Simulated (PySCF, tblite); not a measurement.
**C6H10BBrO: geometry, infrared bands and NMR shifts**

Wanted: the infrared bands and NMR shifts of C6H10BBrO (`CCOCBC#CCBr`), by calculation.

The runs use tblite 0.8.0 and PySCF 2.14.0, with density-fitted response routines of our own; the level of theory stands in each step. All values are computed, except where a source is named. Atoms are numbered from 0 throughout.

## Step 1: The molecule as given

19 atoms, charge 0, multiplicity 1; geometry from: force field or distance geometry start.

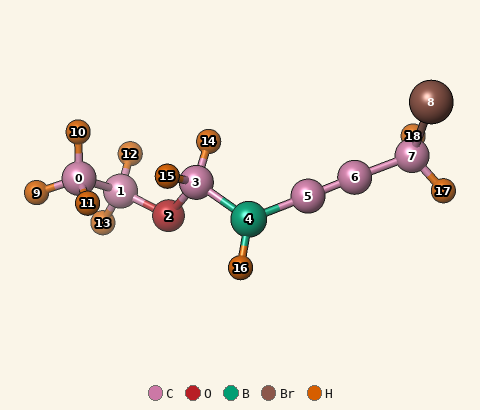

As it starts; carbon pink, oxygen red, boron teal, bromine brown, hydrogen orange, atoms numbered; sticks join atoms by distance.

## Step 2: Geometry optimisation with GFN2-xTB

The job: settings as JSON, then the geometry in Å.

```
{"job": {"kind": "relax", "xc": "GFN2-xTB", "basis": "xTB"}, "charge": 0, "multiplicity": 1}
C     -3.358300     0.602800    -0.421200
C     -2.543600    -0.588400    -0.796100
O     -1.464700    -0.744800     0.068800
C     -0.587200     0.337300     0.085600
B      0.539000    -0.071600     1.141200
C      1.996600    -0.166300     0.665600
C      3.146500    -0.233500     0.279500
C      4.554400    -0.338900    -0.172200
Br     5.352600     1.412100    -0.270200
H     -4.448200     0.280600    -0.473600
H     -3.179200     1.410600    -1.177900
H     -3.168400     0.893600     0.613200
H     -2.229000    -0.554700    -1.854600
H     -3.155700    -1.530200    -0.695000
H     -0.178100     0.564900    -0.908700
H     -1.158400     1.214100     0.464100
H      0.171100    -0.616200     2.126400
H      5.143600    -1.027500     0.497300
H      4.557000    -0.834500    -1.164400
```

Launch:

```console
OMP_NUM_THREADS=1 python probes_run.py task.json out
```

One launch serves the whole session: the jobs run in the order shown.

What it wrote:

```text
step      E/eV     max force
  0    -740.79171    2.454
  1    -741.00761    1.043
  2    -741.05053    2.823
  3    -741.11455    0.910
  4    -741.14102    0.563
  5    -741.16485    0.377
  6    -741.17502    0.341
  7    -741.18322    0.199
  8    -741.18877    0.161
  9    -741.19429    0.147
 10    -741.19905    0.151
 11    -741.20319    0.184
 12    -741.20743    0.190
 13    -741.21266    0.181
 14    -741.21889    0.217
 15    -741.22520    0.206
 16    -741.23059    0.148
 17    -741.23531    0.148
 18    -741.24020    0.178
 19    -741.24537    0.201
 20    -741.25029    0.194
 21    -741.25481    0.167
 22    -741.25926    0.187
 23    -741.26368    0.170
 24    -741.26777    0.135
 25    -741.27140    0.115
 26    -741.27464    0.124
 27    -741.27781    0.151
 28    -741.28119    0.145
 29    -741.28465    0.121
 30    -741.28789    0.127
 31    -741.29080    0.145
 32    -741.29165    0.276
 33    -741.29590    0.144
 34    -741.29895    0.123
 35    -741.30584    0.146
 36    -741.30890    0.219
 37    -741.31161    0.189
 38    -741.31501    0.131
 39    -741.31739    0.141
 40    -741.32026    0.115
 41    -741.32281    0.133
 42    -741.32509    0.153
 43    -741.32789    0.131
 44    -741.33072    0.123
 45    -741.33263    0.107
 46    -741.33430    0.107
 47    -741.33580    0.069
 48    -741.33669    0.061
 49    -741.33726    0.061
 50    -741.33778    0.061
 51    -741.33855    0.064
 52    -741.33946    0.071
 53    -741.34025    0.056
 54    -741.34084    0.045
 55    -741.34128    0.047
 56    -741.34173    0.053
 57    -741.34221    0.059
 58    -741.34266    0.056
 59    -741.34311    0.055
 60    -741.34364    0.056
 61    -741.34429    0.050
 62    -741.34502    0.056
 63    -741.34574    0.053
 64    -741.34637    0.077
 65    -741.34700    0.079
 66    -741.34760    0.053
 67    -741.34809    0.053
 68    -741.34856    0.062
 69    -741.34931    0.078
 70    -741.35024    0.076
 71    -741.35121    0.072
 72    -741.35206    0.085
 73    -741.35284    0.086
 74    -741.35376    0.081
 75    -741.35499    0.071
 76    -741.35605    0.058
 77    -741.35674    0.060
 78    -741.35722    0.061
 79    -741.35766    0.052
 80    -741.35810    0.052
 81    -741.35852    0.055
 82    -741.35894    0.059
 83    -741.35953    0.060
 84    -741.36056    0.080
 85    -741.36231    0.116
 86    -741.36479    0.139
 87    -741.36792    0.225
 88    -741.37100    0.245
 89    -741.37499    0.146
 90    -741.37766    0.143
 91    -741.37977    0.131
 92    -741.38138    0.078
 93    -741.38277    0.075
 94    -741.38441    0.113
 95    -741.38538    0.087
 96    -741.38655    0.099
 97    -741.38868    0.144
 98    -741.39034    0.150
 99    -741.39243    0.181
100    -741.39460    0.088
101    -741.39600    0.078
102    -741.39725    0.233
103    -741.39794    0.094
104    -741.39827    0.298
105    -741.39913    0.099
106    -741.39953    0.053
107    -741.39990    0.069
108    -741.40055    0.054
109    -741.40086    0.038
110    -741.40114    0.034
111    -741.40143    0.039
112    -741.40164    0.037
113    -741.40202    0.032
114    -741.40229    0.034
115    -741.40252    0.037
116    -741.40276    0.039
117    -741.40305    0.048
118    -741.40337    0.043
119    -741.40372    0.039
120    -741.40409    0.041
121    -741.40442    0.041
122    -741.40488    0.041
123    -741.40535    0.046
124    -741.40579    0.044
125    -741.40621    0.051
126    -741.40661    0.043
127    -741.40707    0.047
128    -741.40758    0.066
129    -741.40831    0.102
130    -741.40936    0.112
131    -741.41077    0.125
132    -741.41241    0.111
133    -741.41386    0.112
134    -741.41462    0.134
135    -741.41596    0.096
136    -741.41682    0.057
137    -741.41764    0.057
138    -741.41823    0.060
139    -741.41880    0.053
140    -741.41923    0.035
141    -741.41942    0.038
142    -741.41962    0.040
143    -741.42001    0.034
144    -741.42045    0.056
145    -741.42075    0.044
146    -741.42092    0.031
147    -741.42104    0.028
148    -741.42117    0.026
149    -741.42131    0.028
150    -741.42144    0.027
151    -741.42153    0.020
152    -741.42161    0.018
153    -741.42169    0.018
154    -741.42176    0.023
155    -741.42182    0.019
156    -741.42186    0.013
157    -741.42189    0.013
158    -741.42193    0.014
159    -741.42199    0.021
160    -741.42210    0.026
161    -741.42225    0.027
162    -741.42239    0.025
163    -741.42248    0.023
164    -741.42254    0.019
165    -741.42259    0.015
166    -741.42264    0.012
167    -741.42268    0.013
168    -741.42273    0.015
169    -741.42280    0.018
170    -741.42287    0.020
171    -741.42294    0.016
172    -741.42302    0.021
173    -741.42309    0.027
174    -741.42317    0.033
175    -741.42328    0.033
176    -741.42346    0.030
177    -741.42375    0.041
178    -741.42420    0.050
179    -741.42489    0.060
180    -741.42519    0.119
181    -741.42599    0.090
182    -741.42648    0.067
183    -741.42714    0.035
184    -741.42746    0.032
185    -741.42778    0.029
186    -741.42791    0.028
187    -741.42807    0.029
188    -741.42821    0.029
189    -741.42833    0.020
190    -741.42839    0.017
191    -741.42845    0.019
192    -741.42852    0.018
193    -741.42860    0.018
194    -741.42869    0.018
195    -741.42878    0.028
196    -741.42880    0.036
197    -741.42891    0.017
198    -741.42896    0.013
199    -741.42901    0.011
200    -741.42905    0.016
201    -741.42910    0.018
202    -741.42915    0.013
203    -741.42919    0.012
204    -741.42923    0.010
205    -741.42926    0.011
206    -741.42929    0.011
207    -741.42930    0.012
208    -741.42931    0.007
```

Step by step: (not every step is listed)

```tsv
step	energy from step 0 (eV)	largest force (eV/Å)
0	0.0000	2.4539
1	-0.2159	1.0434
2	-0.2588	2.8226
3	-0.3228	0.9101
4	-0.3493	0.5634
5	-0.3731	0.3768
6	-0.3833	0.3406
7	-0.3915	0.1994
8	-0.3971	0.1611
27	-0.4861	0.1510
46	-0.5426	0.1067
65	-0.5553	0.0787
84	-0.5688	0.0804
103	-0.6062	0.0938
122	-0.6132	0.0412
141	-0.6277	0.0377
160	-0.6304	0.0258
179	-0.6332	0.0599
198	-0.6372	0.0134
203	-0.6375	0.0122
204	-0.6375	0.0103
205	-0.6376	0.0108
206	-0.6376	0.0114
207	-0.6376	0.0117
208	-0.6376	0.0066
```

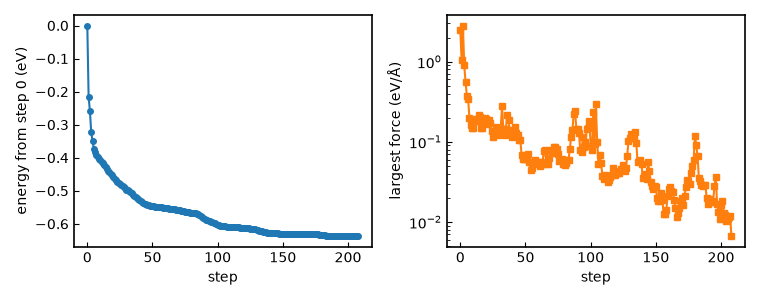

Energy and force, step by step.

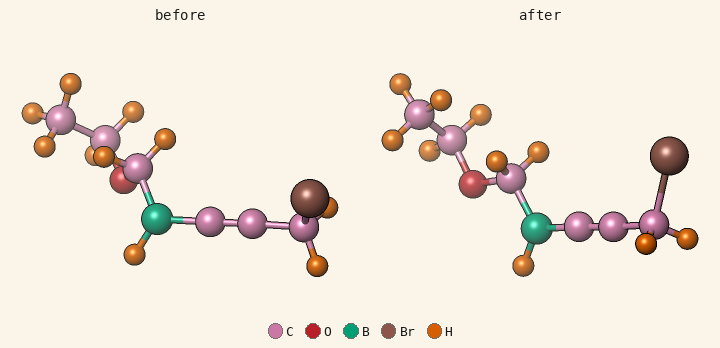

The geometry before (left) and after (right).

Close pairs (by a distance rule), those that changed most:

```tsv
bond	before (Å)	after (Å)	change (Å)
C7–Br8	1.927	1.989	+0.062
C6–C7	1.482	1.431	-0.051
C0–H9	1.138	1.087	-0.051
B4–C5	1.536	1.498	-0.038
C0–C1	1.491	1.529	+0.038
C7–H17	1.127	1.091	-0.036
C1–H13	1.128	1.094	-0.034
C0–H10	1.121	1.088	-0.033
```

The next job starts from the end point, and lists it.

## Step 3: Vibrational analysis with GFN2-xTB

The job: settings as JSON, then the geometry in Å.

```
{"job": {"kind": "ir", "xc": "GFN2-xTB", "basis": "xTB"}, "charge": 0, "multiplicity": 1}
C     -3.241615     1.025296    -0.362475
C     -2.840954    -0.432018    -0.592172
O     -1.805023    -0.885704     0.246974
C     -0.521442    -0.369057    -0.058835
B      0.626128    -1.001378     0.822466
C      2.035137    -0.572455     0.550401
C      3.187499    -0.254654     0.358662
C      4.529630     0.157384     0.081899
Br     4.610558     1.434940    -1.440592
H     -4.138309     1.248959    -0.934130
H     -2.454578     1.706748    -0.678144
H     -3.445214     1.190281     0.692938
H     -2.562723    -0.577832    -1.648674
H     -3.688391    -1.084625    -0.363495
H     -0.309420    -0.524485    -1.132050
H     -0.508207     0.726150     0.078748
H      0.391920    -1.773459     1.666163
H      4.970740     0.682777     0.929816
H      5.154463    -0.687616    -0.209799
```

What it wrote:

```text
mode    cm-1     km/mol
  1      23.3      6.15
  2      31.1      4.43
  3      47.1      0.88
  4      79.3      2.14
  5     103.7      2.14
  6     126.3      2.38
  7     187.2      8.47
  8     202.9      0.80
  9     259.2      1.52
 10     283.3      5.04
 11     340.8      0.15
 12     358.1      7.71
 13     423.9      6.42
 14     482.4      4.87
 15     521.3     10.65
 16     571.9      4.54
 17     791.9     12.16
 18     799.2     84.37
 19     823.1     11.61
 20     837.9      0.77
 21     908.4      7.26
 22     934.0     14.22
 23     982.8     63.01
 24    1057.1     41.40
 25    1074.8     12.61
 26    1101.5      0.30
 27    1121.5    110.31
 28    1159.5     12.59
 29    1188.7     51.66
 30    1190.1     15.93
 31    1233.8     49.73
 32    1269.2     10.79
 33    1317.2     18.29
 34    1342.0     22.82
 35    1382.2      3.98
 36    1398.9     13.47
 37    1440.7     18.85
 38    1466.1      0.41
 39    1491.5      2.84
 40    1498.4      2.65
 41    2277.1     59.66
 42    2672.3     86.89
 43    2789.9     48.74
 44    2835.9     47.90
 45    2845.8     76.16
 46    2960.8     39.72
 47    2971.7      0.36
 48    2974.1      2.57
 49    3032.2     43.36
 50    3042.9     23.09
 51    3045.6     32.31
```

The strongest bands and the atoms that carry them (share of the mass-weighted mode):

```tsv
cm⁻¹	km/mol	atoms
799	84.4	B4 25 %, H16 25 %, C3 17 %, H15 11 %
983	63.0	H16 24 %, B4 13 %, O2 13 %, C3 10 %
1122	110.3	O2 36 %, C1 29 %, C3 10 %
1189	51.7	H18 42 %, H17 41 %, C7 11 %
1234	49.7	B4 26 %, C5 16 %, C6 15 %, C7 13 %
2277	59.7	C6 51 %, C5 47 %
2672	86.9	H16 92 %
2846	76.2	H12 92 %
```

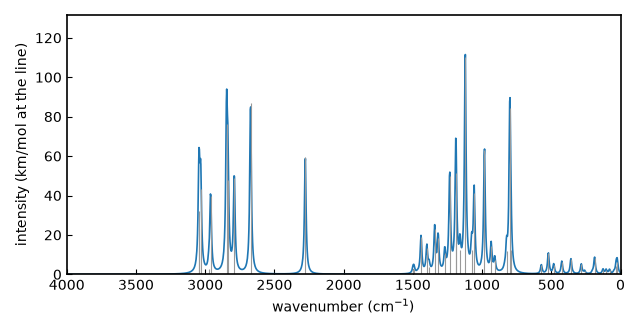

The infrared spectrum from these modes, unscaled. Lines are broadened to a width of 14 cm⁻¹ (Lorentzian).

## Step 4: Shielding tensors: PBE0/pcSseg-1

Same as in step 3 but for these lines:

```diff
@@ -1,2 +1,2 @@
-{"job": {"kind": "ir", "xc": "GFN2-xTB", "basis": "xTB"}, "charge": 0, "multiplicity": 1}
+{"job": {"kind": "nmr", "xc": "PBE0", "basis": "pcSseg-1"}, "charge": 0, "multiplicity": 1}
 C     -3.241615     1.025296    -0.362475
```

Method: GIAO PBE0/pcSseg-1 NMR shielding, non-relativistic, gas phase.

What it wrote:

```text
coarse grid: 73496 points
cycle   1  E = -2907.6922157883  dE = -2.359e-01  |g| = 9.216e-01  |ddm| = 4.196e+00
cycle   2  E = -2907.5896130992  dE =  1.026e-01  |g| = 1.001e+00  |ddm| = 1.540e+00
cycle   3  E = -2907.7591631777  dE = -1.696e-01  |g| = 3.640e-01  |ddm| = 1.116e+00
cycle   4  E = -2907.7850263018  dE = -2.586e-02  |g| = 1.444e-01  |ddm| = 3.348e-01
cycle   5  E = -2907.7897305937  dE = -4.704e-03  |g| = 3.491e-02  |ddm| = 1.235e-01
cycle   6  E = -2907.7899635942  dE = -2.330e-04  |g| = 8.251e-03  |ddm| = 3.038e-02
cycle   7  E = -2907.7899790946  dE = -1.550e-05  |g| = 1.179e-03  |ddm| = 8.266e-03
cycle   8  E = -2907.7899794220  dE = -3.274e-07  |g| = 3.698e-04  |ddm| = 1.852e-03
final grid: 156464 points
cycle   9  E = -2907.7899972355  dE = -1.690e-08  |g| = 4.233e-04  |ddm| = 2.366e-03
cycle  10  E = -2907.7899972141  dE =  2.138e-08  |g| = 5.175e-04  |ddm| = 9.567e-04
cycle  11  E = -2907.7899972785  dE = -6.438e-08  |g| = 3.275e-05  |ddm| = 5.083e-04
cycle  12  E = -2907.7899972787  dE = -2.165e-10  |g| = 1.540e-05  |ddm| = 3.957e-05
converged SCF energy = -2907.7899972787

GIAO shielding tensors (ppm)
atom      isotropic    diamagn.    paramagn.     s11        s22        s33       span
  0 C      172.485     248.494     -76.009    152.194    177.536    187.725     35.531
  1 C      115.495     242.084    -126.589     85.166     94.650    166.669     81.503
  2 O      292.864     396.797    -103.932    260.003    294.077    324.513     64.511
  3 C      108.941     254.059    -145.118     78.620    102.495    145.707     67.088
  4 B       30.244     193.861    -163.617    -46.407     14.266    122.873    169.280
  5 C       79.372     255.510    -176.138     -6.931     -1.917    246.964    253.895
  6 C       41.889     273.083    -231.195    -16.232     -9.718    151.616    167.848
  7 C      154.400     252.235     -97.836    131.236    154.300    177.664     46.428
  8 Br    2055.586    3124.524   -1068.938   1294.622   1812.885   3059.251   1764.629
  9 H       30.927      26.706       4.221     27.334     27.806     37.641     10.308
 10 H       29.962      31.468      -1.506     25.186     30.150     34.550      9.364
 11 H       30.701      29.250       1.452     27.224     28.371     36.509      9.286
 12 H       28.320      29.914      -1.594     23.881     28.516     32.564      8.683
 13 H       27.545      27.956      -0.410     22.226     27.417     32.993     10.767
 14 H       28.204      33.647      -5.443     24.009     26.586     34.015     10.006
 15 H       27.392      34.811      -7.419     21.788     26.552     33.836     12.048
 16 H       24.613      29.600      -4.986     20.510     25.668     27.661      7.151
 17 H       27.154      28.039      -0.886     20.362     26.286     34.813     14.451
 18 H       27.147      27.409      -0.262     20.317     26.298     34.826     14.509
```

Wall time 59 s (1 thread of Arm Neoverse V2, shared host); peak memory 1.1 GiB.

The references, computed at this level on geometries of the same kind, shield at (ppm): 1H TMS 31.72, 13C TMS 186.9, 17O H2O 336.1, 11B BF3·OEt2 100.1, 79Br HBr 2622. Their shielding less the atom's gives the shift. The references are single molecules in the gas phase, so shifts against H2O, NH3, PH3, H3PO4 or CFCl3 are not on the usual liquid scales and can be off by tens of ppm. Atoms listed in one row are averaged.

```tsv
atoms	environment	σ (ppm)	δ (ppm)	δ scaled to CDCl3
C6	alkyne carbon	41.9	145.0	139.6
C5	alkyne carbon	79.4	107.6	103.1
C3	sp3 CH2 bonded to B and O	108.9	78.0	74.2
C1	sp3 CH2 bonded to O	115.5	71.4	67.8
C7	propargylic sp3 CH2 bonded to Br	154.4	32.5	15.0
C0	methyl carbon	172.5	14.4	12.2
H16	hydrogen on a boron bonded to 2 C	24.61	7.10	–
H17, H18	hydrogen on a propargylic sp3 CH2 bonded to Br	27.15	4.57	4.41
H14, H15	hydrogen on an sp3 CH2 bonded to B and O	27.80	3.92	3.80
H12, H13	hydrogen on an sp3 CH2 bonded to O	27.93	3.78	3.67
H9, H10, H11	hydrogen on a methyl carbon	30.53	1.19	1.22
O2	ether oxygen	292.9	43.2	–
B4	boron bonded to 2 C, H	30.2	69.8	–
Br8	bromine bonded to C	2056	566	–
```

The scaled column applies a straight-line fit of computed shieldings to shifts measured in CDCl3, with any fitted terms for Cl, Br or S neighbours (root-mean-square error 0.16 ppm for H, 1.9 ppm for C).

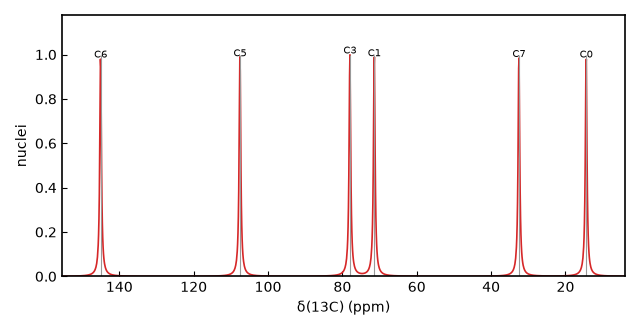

13C lines at the computed shifts, without couplings. Lines are broadened to a width of 0.52 ppm (Lorentzian).

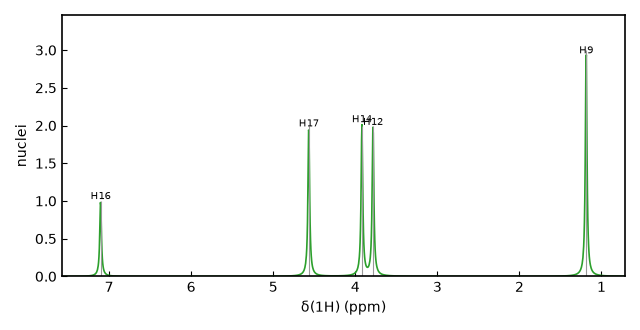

1H lines at the computed shifts, without couplings. Lines are broadened to a width of 0.02 ppm (Lorentzian).

Charges from the same density, by scheme (e):

```tsv
atoms	Mulliken	IAO	Hirshfeld	ESP fit
C0	-0.32	-0.44	-0.13	-0.34
C1	0.01	-0.04	0.00	0.36
O2	-0.52	-0.40	-0.15	-0.52
C3	-0.14	-0.19	-0.06	-0.11
B4	0.34	0.16	0.17	0.75
C5	-0.19	-0.14	-0.11	-0.79
C6	0.00	0.01	-0.02	0.52
C7	-0.24	-0.30	-0.03	-0.68
Br8	-0.16	-0.06	-0.06	-0.06
```

Mulliken charges:

C0 -0.32; C1 0.01; O2 -0.52; C3 -0.14; B4 0.34; C5 -0.19; C6 0.00; C7 -0.24; Br8 -0.16; H9 0.11; H10 0.12; H11 0.12; H12 0.09; H13 0.12; H14 0.12; H15 0.12; H16 0.03; H17 0.20; H18 0.20

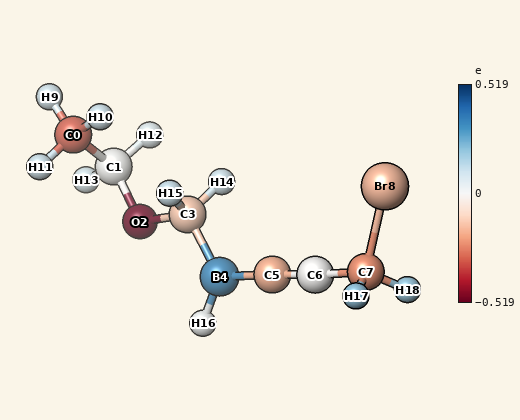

Mulliken charges, as colours on the atoms.

Mayer bond orders: C0–C1 1.05, C1–O2 0.94, O2–C3 0.88, C3–B4 0.98, B4–C5 1.10, C5–C6 2.43, C6–C7 1.07, C7–Br8 1.05.

The fields below are evaluated on a grid from the run's orbitals.

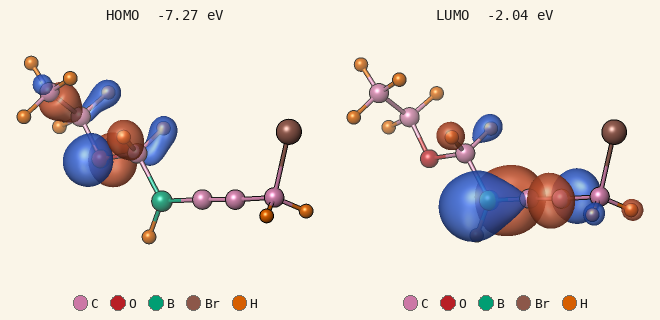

PBE0/pcSseg-1 orbitals near the gap, drawn at the value that encloses 70 % of each; the two colours are the two signs.

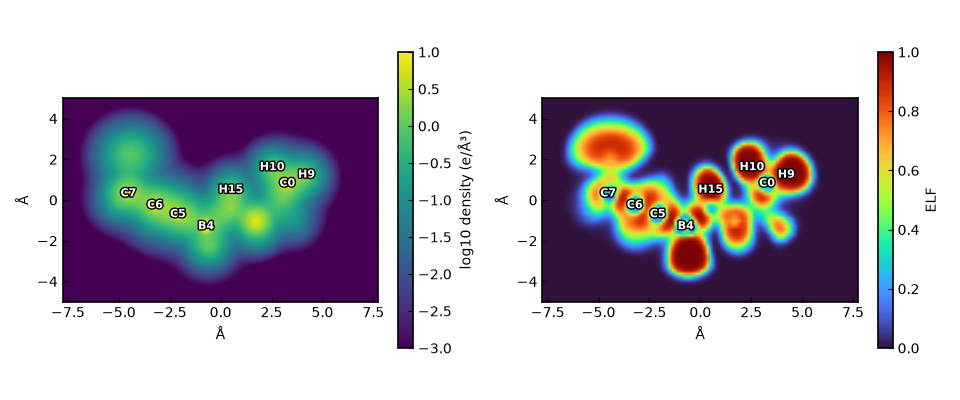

Density (left) and ELF (right) in a plane through or near 8 of the atoms.

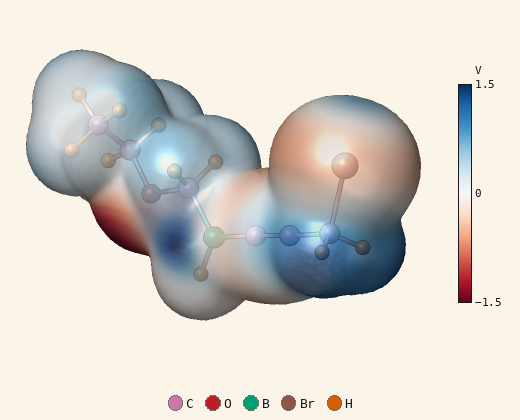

Electrostatic potential on the surface of density 0.002 e/bohr³; red is low, blue high. It runs from -1.50 V near O2 to 1.40 V near H17.

## Step 5: Outcome

| quantity | value |
| --- | --- |
| strongest single infrared mode (GFN2-xTB) | 1122 cm⁻¹, 110 km/mol |
| zero-point energy (GFN2-xTB) | 90.5 kcal/mol |
| 13C shifts against TMS (PBE0/pcSseg-1) | 145.0, 107.6, 78.0, 71.4, 32.5, 14.4 ppm |
| 1H shifts against TMS (PBE0/pcSseg-1, means over atoms taken as alike) | 7.10, 4.57, 3.92, 3.78, 1.19 ppm |
| 17O shifts against H2O (PBE0/pcSseg-1) | 43.2 ppm |
| 11B shifts against BF3·OEt2 (PBE0/pcSseg-1) | 69.8 ppm |
| 79Br shifts against HBr (PBE0/pcSseg-1) | 566 ppm |
| surface potential, least and greatest | -1.50 V and 1.40 V |

In words: Relaxing lowered the energy by 0.638 eV in 208 steps; the close pair that moved most is C7–Br8, from 1.927 to 1.989 Å. All 51 modes are real, so the xTB geometry is a minimum. The strongest single mode, at 1122 cm⁻¹, is carried by O2, C1, C3. GFN2-xTB is a fitted tight-binding method: band positions and strengths are rough. Its intensities can rank the bands wrongly. C7 stands next to heavy halogen, whose spin-orbit shielding this run leaves out, so the computed shift lies too far downfield, most of all for carbon beside Br or I. At PBE0/pcSseg-1: The largest span, 1765 ppm, is at Br8, where the paramagnetic term is -1069 ppm. By nearest atom (PBE0/pcSseg-1), the HOMO sits on O2 62 %; H15 8 % and the LUMO on B4 43 %; C6 22 %. Spin-orbit coupling is left out, which matters for shieldings and couplings at and beside the heavy atoms.
